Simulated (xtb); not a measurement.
# GFN2-xTB run of C2H5GaO2 (SMILES [CH3][Ga]1[O]C[O]1)

We compute a structure relaxation of C2H5GaO2. 

The calculation is run with xtb 6.7.1.

5 further runs of the same task are left out: 5 set aside as unsound or not needed.

## (1) The structure to begin with

C2H5GaO2 has 10 atoms, charge 0, and is taken as a singlet. As SMILES, `[CH3][Ga]1[O]C[O]1`. Geometry: a GFN2-xTB relaxation, a rough one for these elements and not checked as a minimum. The run starts from this shape.

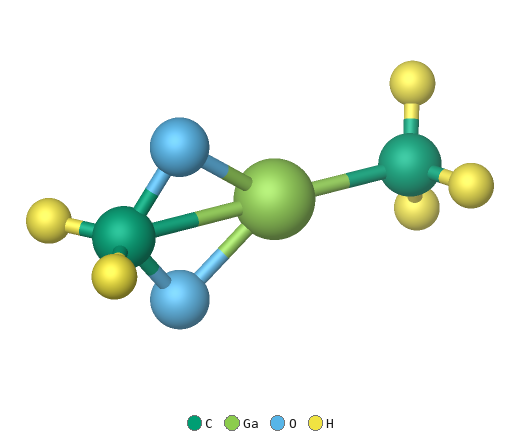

The structure, seen from a chosen angle (carbon teal, gallium green, oxygen blue, hydrogen yellow).

## (2) A geometry optimisation at GFN2-xTB

Contents of xtb.inp:

```
$chrg 0
$spin 0
$end
```

Contents of struc.xyz:

```xyz
10
C2H5GaO2
C     -1.99771    -0.76383    -0.51181
Ga    -0.15324    -0.06112    -0.03607
O      1.28695    -0.43622     1.00218
C      1.89484     0.72444     0.48418
O      0.98318     1.29836    -0.42355
H     -1.97692    -1.85046    -0.48486
H     -2.71750    -0.39123     0.21371
H     -2.25913    -0.41168    -1.50640
H      2.11353     1.42961     1.29576
H      2.82600     0.46212    -0.03314
```

Launch:

```bash
xtb struc.xyz -o vtight -I xtb.inp -P 1 > struc.out
```

Output:

```text
* xtb version 6.7.1
   ID    Z sym.   atoms
    1    6 C      1, 4
    2   31 Ga     2
    3    8 O      3, 5
    4    1 H      6-10

           -------------------------------------------------
          |                Calculation Setup                |
           -------------------------------------------------

          program call               : xtb struc.xyz -o vtight -I xtb.inp -P 1
          coordinate file            : struc.xyz
          omp threads                :                     1

           -------------------------------------------------
          |                 G F N 2 - x T B                 |
           -------------------------------------------------

      * Hamiltonian:
        H0-scaling (s, p, d)           1.850000    2.230000    2.230000
        zeta-weighting                 0.500000
      * Dispersion:
        s8                             2.700000
        a1                             0.520000
        a2                             5.000000
        s9                             5.000000
      * Repulsion:
        kExp                           1.500000    1.000000
        rExp                           1.000000
      * Coulomb:
        alpha                          2.000000
        third order                    shell-resolved
        anisotropic                    true
        a3                             3.000000
        a5                             4.000000
        cn-shift                       1.200000
        cn-exp                         4.000000
        max-rad                        5.000000

          ...................................................
          :                      SETUP                      :
          :.................................................:
          :  # basis functions                  31          :
          :  # atomic orbitals                  30          :
          :  # shells                           16          :
          :  # electrons                        28          :
          :  max. iterations                   250          :
          :  Hamiltonian                  GFN2-xTB          :
          :  restarted?                      false          :
          :  GBSA solvation                  false          :
          :  PC potential                    false          :
          :  electronic temp.          300.0000000     K    :
          :  accuracy                    1.0000000          :
          :  -> integral cutoff          0.2500000E+02      :
          :  -> integral neglect         0.1000000E-07      :
          :  -> SCF convergence          0.1000000E-05 Eh   :
          :  -> wf. convergence          0.1000000E-03 e    :
          :  Broyden damping             0.4000000          :
          :  net charge                          0          :
          :  unpaired electrons                  0          :
          ...................................................

 iter      E             dE          RMSdq      gap      omega  full diag
   1    -16.2077652 -0.162078E+02  0.891E+00    4.24       0.0  T
   2    -16.2578605 -0.500953E-01  0.461E+00    3.02       1.0  T
   3    -16.2711177 -0.132572E-01  0.375E+00    3.62       1.0  T
[... 8 lines of this table left out ...]
  12    -16.2864698 -0.280188E-09  0.348E-05    3.34     909.1  T

   *** convergence criteria satisfied after 12 iterations ***

         #    Occupation            Energy/Eh            Energy/eV
      -------------------------------------------------------------
         1        2.0000           -0.6921491             -18.8343
       ...           ...                  ...                  ...
         8        2.0000           -0.5277762             -14.3615
         9        2.0000           -0.5172948             -14.0763
        10        2.0000           -0.5172106             -14.0740
[... 8 lines of this table left out ...]
        19                          0.0006588               0.0179
       ...                                ...                  ...
        30                          1.1151645              30.3452
      -------------------------------------------------------------
                  HL-Gap            0.1227158 Eh            3.3393 eV
             Fermi-level           -0.3460779 Eh           -9.4173 eV

 SCC (total)                   0 d,  0 h,  0 min,  0.010 sec
 SCC setup                      ...        0 min,  0.000 sec (  1.066%)
 Dispersion                     ...        0 min,  0.000 sec (  0.576%)
 classical contributions        ...        0 min,  0.000 sec (  0.205%)
 integral evaluation            ...        0 min,  0.002 sec ( 16.121%)
 iterations                     ...        0 min,  0.005 sec ( 49.561%)
 molecular gradient             ...        0 min,  0.003 sec ( 31.082%)
 printout                       ...        0 min,  0.000 sec (  1.280%)

[... 3 lines left out ...]
         :: total energy             -16.177430902452 Eh    ::
[... 39 lines left out ...]
          :   energy convergence         0.1000000E-06 Eh   :
          :   grad. convergence          0.2000000E-03 Eh/α :
[... 26 lines left out ...]
 * total energy  :   -16.1774309 Eh     change       -0.7030820E-11 Eh
[... 16 lines left out ...]
 * total energy  :   -16.1774311 Eh     change       -0.1873650E-06 Eh
[... 15 lines left out ...]
 * total energy  :   -16.1774311 Eh     change       -0.5158353E-07 Eh
[... 4 lines left out ...]
   *** GEOMETRY OPTIMIZATION CONVERGED AFTER 3 ITERATIONS ***
[... 2 lines left out ...]
 total energy gain   :        -0.0000002 Eh       -0.0001 kcal/mol
[... 15 lines left out ...]
 final structure:
[... 40 lines left out ...]
          |                Final Singlepoint                |
[... 18 lines left out ...]
          :  -> SCF convergence          0.1000000E-05 Eh   :
          :  -> wf. convergence          0.1000000E-03 e    :
[... 10 lines left out ...]
   *** convergence criteria satisfied after 3 iterations ***
[... 16 lines left out ...]
 SCC (total)                   0 d,  0 h,  0 min,  0.007 sec
 SCC setup                      ...        0 min,  0.000 sec (  1.659%)
 Dispersion                     ...        0 min,  0.000 sec (  0.593%)
 classical contributions        ...        0 min,  0.000 sec (  0.224%)
 integral evaluation            ...        0 min,  0.002 sec ( 23.624%)
 iterations                     ...        0 min,  0.002 sec ( 24.254%)
 molecular gradient             ...        0 min,  0.003 sec ( 47.689%)
 printout                       ...        0 min,  0.000 sec (  1.800%)

         :::::::::::::::::::::::::::::::::::::::::::::::::::::
         ::                     SUMMARY                     ::
         :::::::::::::::::::::::::::::::::::::::::::::::::::::
         :: total energy             -16.177431141482 Eh    ::
         :: gradient norm              0.000054035778 Eh/a0 ::
         :: HOMO-LUMO gap              3.338761846964 eV    ::
         ::.................................................::
         :: SCC energy               -16.286437729338 Eh    ::
         :: -> isotropic ES            0.073172834454 Eh    ::
         :: -> anisotropic ES         -0.000960863890 Eh    ::
         :: -> anisotropic XC          0.000077672315 Eh    ::
         :: -> dispersion             -0.004674820655 Eh    ::
         :: repulsion energy           0.109006587856 Eh    ::
         :: add. restraining           0.000000000000 Eh    ::
         :: total charge              -0.000000000000 e     ::
         :::::::::::::::::::::::::::::::::::::::::::::::::::::

           -------------------------------------------------
          |                Property Printout                |
           -------------------------------------------------

    * Orbital Energies and Occupations

         #    Occupation            Energy/Eh            Energy/eV
      -------------------------------------------------------------
         1        2.0000           -0.6921654             -18.8348
         2        2.0000           -0.6750969             -18.3703
         3        2.0000           -0.6295681             -17.1314
[... 21 lines of this table left out ...]
        25                          0.1911659               5.2019
       ...                                ...                  ...
        30                          1.1151646              30.3452
      -------------------------------------------------------------
                  HL-Gap            0.1226972 Eh            3.3388 eV
             Fermi-level           -0.3460817 Eh           -9.4174 eV

     #   Z          covCN         q      C6AA      α(0)
     1   6 C        3.629    -0.142    23.699     7.011
     2  31 Ga       3.102     0.302   211.107    32.583
     3   8 O        1.603    -0.383    20.553     6.118
[... 6 lines of this table left out ...]
    10   1 H        0.924     0.037     2.493     2.469

 Mol. C6AA /au·bohr⁶  :       1521.707643
 Mol. C8AA /au·bohr⁸  :      69090.121960
 Mol. α(0) /au        :         68.882617

Wiberg/Mayer (AO) data.
largest (>0.10) Wiberg bond orders for each atom

 ---------------------------------------------------------------------------
     #   Z sym  total        # sym  WBO       # sym  WBO       # sym  WBO
 ---------------------------------------------------------------------------
     1   6 C    3.991 --     8 H    0.941     6 H    0.941     7 H    0.939
                             2 Ga   0.867     3 O    0.145     5 O    0.144
     2  31 Ga   3.108 --     5 O    1.007     3 O    1.007     1 C    0.867
     3   8 O    2.250 --     2 Ga   1.007     4 C    0.975     1 C    0.145
                             5 O    0.100
     4   6 C    3.936 --     5 O    0.975     3 O    0.975     9 H    0.960
                            10 H    0.960
     5   8 O    2.250 --     2 Ga   1.007     4 C    0.975     1 C    0.144
                             3 O    0.100
     6   1 H    0.990 --     1 C    0.941
     7   1 H    0.990 --     1 C    0.939
     8   1 H    0.990 --     1 C    0.941
     9   1 H    0.999 --     4 C    0.960
    10   1 H    0.999 --     4 C    0.960
 ---------------------------------------------------------------------------

Topologies differ in total number of bonds
Writing topology from bond orders to xtbtopo.mol

molecular dipole:
                 x           y           z       tot (Debye)
 q only:       -1.326      -0.506      -0.341
   full:       -1.335      -0.508      -0.338       3.731
molecular quadrupole (traceless):
                xx          xy          yy          xz          yz          zz
 q only:        5.473       2.979      -3.013       1.159       3.304      -2.460
  q+dip:        5.838       2.843      -3.572       0.518       4.834      -2.265
   full:        5.125       2.274      -3.422      -0.063       5.325      -1.703

           -------------------------------------------------
          |                Geometry Summary                 |
           -------------------------------------------------

      molecular mass/u    :      130.7830515
   center of mass at/Å    :        0.1713167       0.0633415       0.0445715
  moments of inertia/u·Å² :        0.4588120E+02   0.1953454E+03   0.2348045E+03
rotational constants/cm⁻¹ :        0.3674192E+00   0.8629656E-01   0.7179433E-01

 * 9 selected distances

     #   Z          #   Z                                           value/Å
     2  31 Ga       3   8 O                                       1.8143200 (max)
     3   8 O        4   6 C                                       1.4087533
     2  31 Ga       5   8 O                                       1.8139481
     4   6 C        5   8 O                                       1.4086196
     1   6 C        6   1 H                                       1.0871373
     1   6 C        7   1 H                                       1.0878108
     1   6 C        8   1 H                                       1.0870427 (min)
     4   6 C        9   1 H                                       1.0972738
     4   6 C       10   1 H                                       1.0972329

 * 3 distinct bonds (by element types)

   Z      Z             #   av. dist./Å        max./Å        min./Å
   1 H    6 C           5     1.0912995     1.0972738     1.0870427
   6 C    8 O           2     1.4086865     1.4087533     1.4086196
   8 O   31 Ga          2     1.8141341     1.8143200     1.8139481

optimized geometry written to: xtbopt.xyz

           -------------------------------------------------
          | TOTAL ENERGY              -16.177431141482 Eh   |
          | GRADIENT NORM               0.000054035778 Eh/α |
          | HOMO-LUMO GAP               3.338761846964 eV   |
           -------------------------------------------------

------------------------------------------------------------------------
------------------------------------------------------------------------
 total:
 * wall-time:     0 d,  0 h,  0 min,  0.057 sec
 *  cpu-time:     0 d,  0 h,  0 min,  0.057 sec
 * ratio c/w:     0.998 speedup
 SCF:
 * wall-time:     0 d,  0 h,  0 min,  0.010 sec
 *  cpu-time:     0 d,  0 h,  0 min,  0.010 sec
 * ratio c/w:     1.000 speedup
 ANC optimizer:
 * wall-time:     0 d,  0 h,  0 min,  0.031 sec
 *  cpu-time:     0 d,  0 h,  0 min,  0.031 sec
 * ratio c/w:     1.000 speedup
```

Standard error:

```text
normal termination of xtb
```

Run time: 0.095 s. Hardware: 1 thread of Intel Xeon at 2.70GHz, shared host.

Steps, from the record of the run:

| step | energy from the first frame kept (eV) |
| --- | --- |
| 0 | 0.0000 |
| 1 | 0.0000 |
| 2 | 0.0000 |

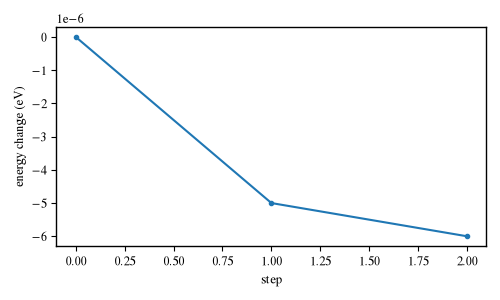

Energy along the run.

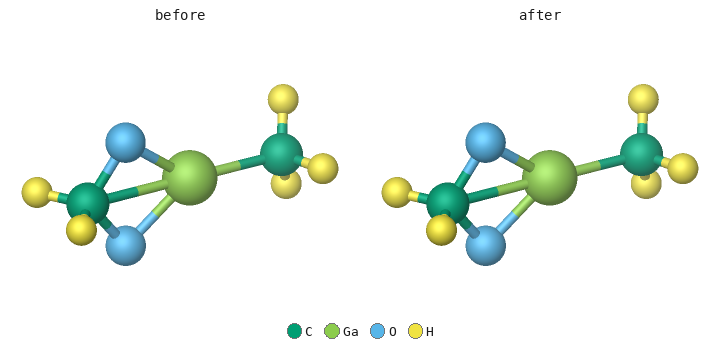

Before and after, at one scale.

After the run. Bond lengths: C1–Ga2 2.030 Å, Ga2–O3 1.814 Å, O3–C4 1.409 Å, Ga2–O5 1.814 Å, C4–O5 1.409 Å, C1–H6 1.087 Å, C1–H7 1.088 Å, C1–H8 1.087 Å, C4–H9 1.097 Å, C4–H10 1.097 Å. Some angles: C1–Ga2–O3 141.6°, C1–Ga2–O5 141.2°, O3–Ga2–O5 77.3°, Ga2–O3–C4 87.8°, O3–C4–O5 107.1°, Ga2–O5–C4 87.8°, Ga2–C1–H6 108.9°, Ga2–C1–H7 109.0°, Ga2–C1–H8 108.7°, O3–C4–H9 110.1°.

## (3) Results

At GFN2-xTB:

```
                      quantity          value
       total energy at the end   -16.17743 Eh
                 dipole moment         3.73 D
                   HOMO energy      -11.09 eV
                   LUMO energy       -7.75 eV
                 HOMO–LUMO gap        3.34 eV
             dispersion energy  -12.27 kJ/mol
mean polarisability (D4 model)     68.9 bohr³
```

At the final geometry: Bond lengths: C1–Ga2 2.030 Å, Ga2–O3 1.814 Å, O3–C4 1.409 Å, Ga2–O5 1.814 Å, C4–O5 1.409 Å, C1–H6 1.087 Å, C1–H7 1.088 Å, C1–H8 1.087 Å, C4–H9 1.097 Å, C4–H10 1.097 Å. Some angles: C1–Ga2–O3 141.6°, C1–Ga2–O5 141.2°, O3–Ga2–O5 77.3°, Ga2–O3–C4 87.8°, O3–C4–O5 107.1°, Ga2–O5–C4 87.8°, Ga2–C1–H6 108.9°, Ga2–C1–H7 109.0°, Ga2–C1–H8 108.7°, O3–C4–H9 110.1°. The optimisation took 3 steps and changed the energy by -0.000 eV.
